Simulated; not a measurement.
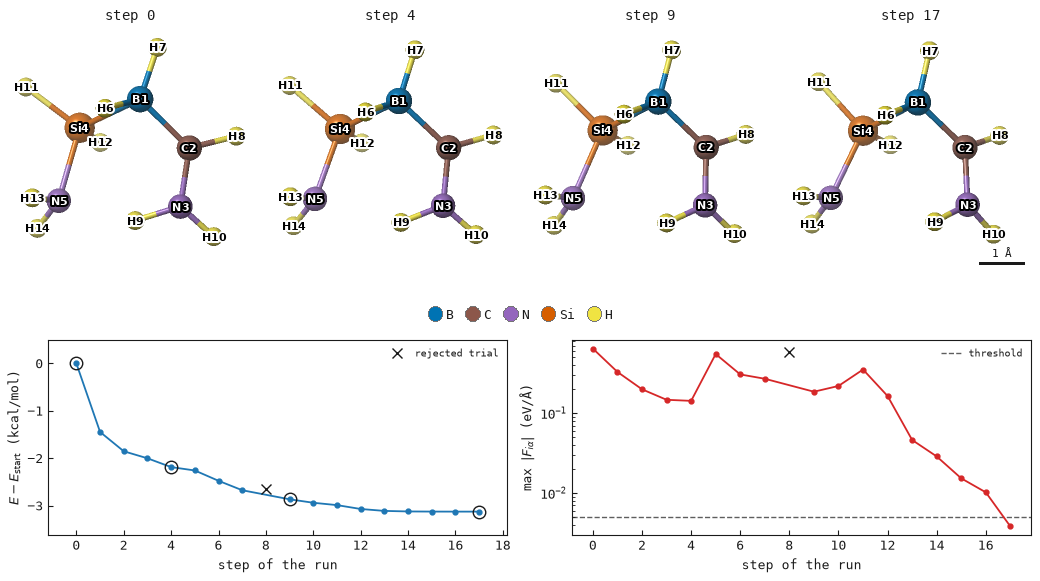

Frames of a relaxation of CH$_{9}$BN$_{2}$Si, marked on the history of the run. Style: ball-and-stick. Shown at a tilt.

The start comes from PBE-D4/def2-SVP.

The calculation used RKS PBE0-D4/def2-TZVP.

Input file:
```yaml
crystal:
  periodic: [false, false, false]
  atoms:
    - {symbol: B, position_ang: [-1.302114, -0.219350, 0.601722]}
    - {symbol: C, position_ang: [-1.083176, -0.881760, -0.783181]}
    - {symbol: N, position_ang: [-0.302304, -0.412105, -1.747524]}
    - {symbol: Si, position_ang: [0.602838, 0.012185, 1.257303]}
    - {symbol: N, position_ang: [1.321685, 1.091577, -0.008778]}
    - {symbol: H, position_ang: [-1.473535, 1.006037, 0.519019]}
    - {symbol: H, position_ang: [-2.071625, -0.797511, 1.354978]}
    - {symbol: H, position_ang: [-1.541477, -1.862768, -1.028527]}
    - {symbol: H, position_ang: [0.363774, 0.357414, -1.461537]}
    - {symbol: H, position_ang: [-0.105032, -0.960677, -2.588362]}
    - {symbol: H, position_ang: [0.708586, 0.621432, 2.640644]}
    - {symbol: H, position_ang: [1.546479, -1.172866, 1.244098]}
    - {symbol: H, position_ang: [0.974934, 2.057853, 0.053783]}
    - {symbol: H, position_ang: [2.348068, 1.131339, -0.024837]}
basis:
  gaussian: {orbitals: def2-TZVP}
hamiltonian: {xc: pbe0, dispersion: d4}
relax: {f_tol: 0.005, max_steps: 150}
```

Run as
```bash
dft run in.yaml --threads 4 --pin off --events-out ev --progress --plain --max-ram 10444MiB
```

Q: What happens along the run?

A: H9 moves most after the best rigid fit: 0.87 Å. Largest moves by element: H 0.87 Å, N 0.22 Å, B 0.19 Å, C 0.15 Å, Si 0.10 Å. Near-neighbour distances that change, for instance: Si4–N5 1.812 → 1.742 Å, N3–H9 1.057 → 1.008 Å, B1–C2 1.551 → 1.508 Å, B1–H6 1.240 → 1.214 Å. Bond angles that change, for instance: C2–B1–Si4 101.8° → 91.0°, Si4–B1–H7 116.5° → 107.0°, B1–Si4–H11 114.0° → 106.9°. Among other motions, groups turn about B1–C2 by about 25°. The energy falls by 3.13 kcal/mol in 16 accepted moves (17 points after the start). Largest force component: 0.64 eV/Å at the start, 0.0038 eV/Å at the end. The line search rejected the trial step at point 8 of the run, counted from 0. The run took 70 s on 4 threads of Arm Neoverse V1 (shared host). From step 0 to 4: H9 moves most (0.25 Å), energy −2.19 kcal/mol. From step 4 to 9: H8 moves most (0.33 Å), energy −0.68 kcal/mol. From step 9 to 17: H9 moves most (0.31 Å), energy −0.26 kcal/mol.

| step | E − E(0), kcal/mol | largest force component, eV/Å | note |
| --- | --- | --- | --- |
| 0 | 0.00 | 0.6430 |  |
| 1 | -1.45 | 0.3283 |  |
| 2 | -1.85 | 0.1991 |  |
| 3 | -2.00 | 0.1471 |  |
| 4 | -2.19 | 0.1427 |  |
| 5 | -2.26 | 0.5504 |  |
| 6 | -2.48 | 0.3057 |  |
| 7 | -2.67 | 0.2698 |  |
| 8 | -2.64 | 0.5853 | rejected |
| 9 | -2.87 | 0.1857 |  |
| 10 | -2.94 | 0.2192 |  |
| 11 | -2.99 | 0.3520 |  |
| 12 | -3.07 | 0.1640 |  |
| 13 | -3.11 | 0.0462 |  |
| 14 | -3.12 | 0.0287 |  |
| 15 | -3.12 | 0.0153 |  |
| 16 | -3.13 | 0.0102 |  |
| 17 | -3.13 | 0.0038 |  |
